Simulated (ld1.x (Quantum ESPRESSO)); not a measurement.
# Pseudopotential generation, with input and output: Mo

System: molybdenum (Mo, Z = 42), core [Kr], reference valence 4d5.5 5s0.5 5p0, valence charge 6.
Method: ultrasoft potential, LDA (PZ), scalar-relativistic, made with ld1.x (Quantum ESPRESSO) 7.5.

Input:
```
 &input
   title='Mo', zed=42., rel=1, dft='PZ', iswitch=3,
   config='[Kr] 4d5.5 5s0.5 5p0',
   nld=3, rlderiv=4.30, eminld=-2.0, emaxld=5.0, deld=0.02
 /
 &inputp
   pseudotype=3, tm=.true., lloc=-1, rcloc=1.98,
   nlcc=.false.,
   file_pseudopw='Mo.UPF', file_wfcaegen='ae.wfc', file_wfcncgen='nc.wfc', file_beta='beta', file_chi='chi', file_wfcusgen='us.wfc'
 /
6
5S  1  0   0.50   0.00  1.98  2.74  0.0
5S  1  0   0.00   0.55  1.98  2.74  0.0
5P  2  1   0.00   0.00  2.94  3.94  0.0
5P  2  1   0.00   0.45  2.94  3.94  0.0
4D  3  2   5.50   0.00  1.74  2.08  0.0
4D  3  2   0.00   0.65  1.74  2.08  0.0
 &test
   configts(1)='4d5.5 5s0.5 5p0'
 /
```

Hardware: 1 CPU thread, shared host.

Command:
```bash
ld1.x < Mo.in > Mo.out
```

Output:
```
     Program LD1 v.7.5
     --------------------------- All-electron run ----------------------------

     Mo
     scalar relativistic calculation

     atomic number is 42.00
     dft =PZ   lsd =0 sic =0 latt =0  beta=0.20 tr2=1.0E-14
     Exchange-correlation= PZ
                           (   1   1   0   0   0   0   0)
     mesh =1229 r(mesh) = 100.71859 a.u. xmin = -7.00 dx = 0.01250
     1 Ry =  13.60569312 eV, c = 137.03599908

     n l     nl                  e(Ry)          e(Ha)          e(eV)
     1 0     1S 1( 2.00)     -1454.8382      -727.4191    -19794.0824
     2 0     2S 1( 2.00)      -205.4485      -102.7243     -2795.2696
     2 1     2P 1( 6.00)      -183.7976       -91.8988     -2500.6931
     3 0     3S 1( 2.00)       -34.8560       -17.4280      -474.2406
     3 1     3P 1( 6.00)       -27.7613       -13.8806      -377.7117
     4 0     4S 1( 2.00)        -4.6521        -2.3261       -63.2955
     4 1     4P 1( 6.00)        -2.7571        -1.3786       -37.5126
     3 2     3D 1(10.00)       -16.1786        -8.0893      -220.1205
     4 2     4D 1( 5.50)        -0.2328        -0.1164        -3.1667
     5 0     5S 1( 0.50)        -0.2942        -0.1471        -4.0025
     5 1     5P 1( 0.00)        -0.0735        -0.0368        -1.0001

     final scf error:  6.1E-15 reached in  29 iterations

     Etot =   -8088.812929 Ry,   -4044.406465 Ha, -110053.906447 eV

     Ekin =    8337.805805 Ry,    4168.902903 Ha,  113441.627103 eV
     Encl =  -19505.874902 Ry,   -9752.937451 Ha, -265390.948015 eV
     Eh   =    3317.775273 Ry,    1658.887637 Ha,   45140.632217 eV
     Exc  =    -238.519105 Ry,    -119.259553 Ha,   -3245.217752 eV

     normalization and overlap integrals

     s(1S/1S) =  1.000000  <r> =   0.0352  <r2> =    0.0017  r(max) =   0.0229
     s(2S/2S) =  1.000000  <r> =   0.1539  <r2> =    0.0279  r(max) =   0.1303
     s(2P/2P) =  1.000000  <r> =   0.1340  <r2> =    0.0219  r(max) =   0.1041
     s(3S/3S) =  1.000000  <r> =   0.4297  <r2> =    0.2116  r(max) =   0.3819
     s(3P/3P) =  1.000000  <r> =   0.4312  <r2> =    0.2165  r(max) =   0.3771
     s(4S/4S) =  1.000000  <r> =   1.1074  <r2> =    1.3927  r(max) =   0.9874
     s(4P/4P) =  1.000000  <r> =   1.2401  <r2> =    1.7697  r(max) =   1.0643
     s(3D/3D) =  1.000000  <r> =   0.4156  <r2> =    0.2078  r(max) =   0.3206
     s(4D/4D) =  1.000000  <r> =   2.0809  <r2> =    5.5630  r(max) =   1.4012
     s(5S/5S) =  1.000000  <r> =   3.6241  <r2> =   15.1489  r(max) =   2.9663
     s(5P/5P) =  1.000000  <r> =   5.3806  <r2> =   34.3352  r(max) =   4.1572

     ------------------------ End of All-electron run ------------------------

     --------------------- Generating US pseudopotential ---------------------

      Generating local potential from pseudized AE potential:
      Matching radius rcloc =   1.9800

      Local pseudo, rcloc= 1.988 Estimated cut-off energy=     6.34 Ry

      Wfc   5S  rcut= 1.988  Using Troullier-Martins method
      Wfc-us  5S rcutus= 2.752  Estimated cut-off energy=    16.13 Ry

      Wfc   5S  rcut= 1.988  Using Troullier-Martins method
      Wfc-us  5S rcutus= 2.752  Estimated cut-off energy=     6.99 Ry

      Wfc   5P  rcut= 2.966  Using Troullier-Martins method
      Wfc-us  5P rcutus= 3.905  Estimated cut-off energy=     4.86 Ry

      Wfc   5P  rcut= 2.966  Using Troullier-Martins method
      Wfc-us  5P rcutus= 3.905  Estimated cut-off energy=     6.03 Ry

      Wfc   4D  rcut= 1.755  Using Troullier-Martins method
      Wfc-us  4D rcutus= 2.090  Estimated cut-off energy=    26.19 Ry

      Wfc   4D  rcut= 1.755  Using Troullier-Martins method
      Wfc-us  4D rcutus= 2.090  Estimated cut-off energy=    31.67 Ry

       Warning: n=1, l=0 expected 0 nodes, found 1
       Setting wfc to zero for this iteration
       (This warning will only be printed once per wavefunction)

       Zero norm: self consistency problem; state:  2 (l=  0, j=0.0)

     ------------------- End of pseudopotential generation -------------------

     --------------------------- All-electron run ----------------------------

     Mo
     scalar relativistic calculation

     atomic number is 42.00
     dft =PZ   lsd =0 sic =0 latt =0  beta=0.20 tr2=1.0E-14
     Exchange-correlation= PZ
                           (   1   1   0   0   0   0   0)
     mesh =1229 r(mesh) = 100.71859 a.u. xmin = -7.00 dx = 0.01250
     1 Ry =  13.60569312 eV, c = 137.03599908

     n l     nl                  e(Ry)          e(Ha)          e(eV)
     1 0     1S 1( 2.00)     -1454.8382      -727.4191    -19794.0824
     2 0     2S 1( 2.00)      -205.4485      -102.7243     -2795.2696
     2 1     2P 1( 6.00)      -183.7976       -91.8988     -2500.6931
     3 0     3S 1( 2.00)       -34.8560       -17.4280      -474.2406
     3 1     3P 1( 6.00)       -27.7613       -13.8806      -377.7117
     4 0     4S 1( 2.00)        -4.6521        -2.3261       -63.2955
     4 1     4P 1( 6.00)        -2.7571        -1.3786       -37.5126
     3 2     3D 1(10.00)       -16.1786        -8.0893      -220.1205
     4 2     4D 1( 5.50)        -0.2328        -0.1164        -3.1667
     5 0     5S 1( 0.50)        -0.2942        -0.1471        -4.0025
     5 1     5P 1( 0.00)        -0.0735        -0.0368        -1.0001

     final scf error:  6.1E-15 reached in  29 iterations

     Etot =   -8088.812929 Ry,   -4044.406465 Ha, -110053.906447 eV

     Ekin =    8337.805805 Ry,    4168.902903 Ha,  113441.627103 eV
     Encl =  -19505.874902 Ry,   -9752.937451 Ha, -265390.948015 eV
     Eh   =    3317.775273 Ry,    1658.887637 Ha,   45140.632217 eV
     Exc  =    -238.519105 Ry,    -119.259553 Ha,   -3245.217752 eV

     normalization and overlap integrals

     s(1S/1S) =  1.000000  <r> =   0.0352  <r2> =    0.0017  r(max) =   0.0229
     s(2S/2S) =  1.000000  <r> =   0.1539  <r2> =    0.0279  r(max) =   0.1303
     s(2P/2P) =  1.000000  <r> =   0.1340  <r2> =    0.0219  r(max) =   0.1041
     s(3S/3S) =  1.000000  <r> =   0.4297  <r2> =    0.2116  r(max) =   0.3819
     s(3P/3P) =  1.000000  <r> =   0.4312  <r2> =    0.2165  r(max) =   0.3771
     s(4S/4S) =  1.000000  <r> =   1.1074  <r2> =    1.3927  r(max) =   0.9874
     s(4P/4P) =  1.000000  <r> =   1.2401  <r2> =    1.7697  r(max) =   1.0643
     s(3D/3D) =  1.000000  <r> =   0.4156  <r2> =    0.2078  r(max) =   0.3206
     s(4D/4D) =  1.000000  <r> =   2.0809  <r2> =    5.5630  r(max) =   1.4012
     s(5S/5S) =  1.000000  <r> =   3.6241  <r2> =   15.1489  r(max) =   2.9663
     s(5P/5P) =  1.000000  <r> =   5.3806  <r2> =   34.3352  r(max) =   4.1572

     ------------------------ End of All-electron run ------------------------

     Computing logarithmic derivative in   4.28920
       Zero norm: self consistency problem; state:  2 (l=  0, j=0.0)
       Zero norm: self consistency problem; state:  2 (l=  0, j=0.0)
       Zero norm: self consistency problem; state:  2 (l=  0, j=0.0)
       Zero norm: self consistency problem; state:  2 (l=  0, j=0.0)
       Zero norm: self consistency problem; state:  2 (l=  0, j=0.0)
       Zero norm: self consistency problem; state:  2 (l=  0, j=0.0)
       Zero norm: self consistency problem; state:  2 (l=  0, j=0.0)
       Zero norm: self consistency problem; state:  2 (l=  0, j=0.0)
       Zero norm: self consistency problem; state:  2 (l=  0, j=0.0)
       Zero norm: self consistency problem; state:  2 (l=  0, j=0.0)
       Zero norm: self consistency problem; state:  2 (l=  0, j=0.0)
       Zero norm: self consistency problem; state:  2 (l=  0, j=0.0)
       Zero norm: self consistency problem; state:  2 (l=  0, j=0.0)
       Zero norm: self consistency problem; state:  2 (l=  0, j=0.0)
       Zero norm: self consistency problem; state:  2 (l=  0, j=0.0)
       Zero norm: self consistency problem; state:  2 (l=  0, j=0.0)
       Zero norm: self consistency problem; state:  2 (l=  0, j=0.0)
       Zero norm: self consistency problem; state:  2 (l=  0, j=0.0)
       Zero norm: self consistency problem; state:  2 (l=  0, j=0.0)
       Zero norm: self consistency problem; state:  2 (l=  0, j=0.0)
       Zero norm: self consistency problem; state:  2 (l=  0, j=0.0)
       Zero norm: self consistency problem; state:  2 (l=  0, j=0.0)
       Zero norm: self consistency problem; state:  2 (l=  0, j=0.0)
       Zero norm: self consistency problem; state:  2 (l=  0, j=0.0)
       Zero norm: self consistency problem; state:  2 (l=  0, j=0.0)
       Zero norm: self consistency problem; state:  2 (l=  0, j=0.0)
       Zero norm: self consistency problem; state:  2 (l=  0, j=0.0)
       Zero norm: self consistency problem; state:  2 (l=  0, j=0.0)
       Zero norm: self consistency problem; state:  2 (l=  0, j=0.0)

 %%%%%%%%%%%%%%%%%%%%%%%%%%%%%%%%%%%%%%%%%%%%%%%%%%%%%%%%%%%%%%%%%%%%%%%%%%%%%%
     Error in routine run_pseudo (1):
     Errors in PS-KS equation
 %%%%%%%%%%%%%%%%%%%%%%%%%%%%%%%%%%%%%%%%%%%%%%%%%%%%%%%%%%%%%%%%%%%%%%%%%%%%%%

     stopping ...
```

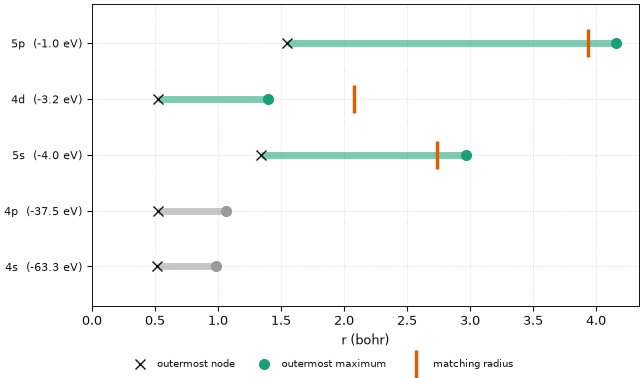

**Figure 1.** Outer shells of the all-electron reference atom: each bar runs from the outermost node (or the nucleus) to the outermost maximum of u(r); the tick is the radius chosen for the pseudo-wave. Shells without a tick have no pseudo-wave of their own. Levels, nodes and maxima are from ld1.x, scalar-relativistic.

- Radii against the shells: 5s: 2.74 bohr, between node and maximum; 4d: 2.08 bohr, outside the maximum; 5p: 3.94 bohr, between node and maximum.

Outcome:

- outcome: ended with an error
- wall time: 0.67 s

Diagnosis:

The generator stopped with the message “run_pseudo: Errors in PS-KS equation”. In words: the pseudo-atom solver did not find the valence states with the expected number of nodes, which is the usual sign of a ghost state.
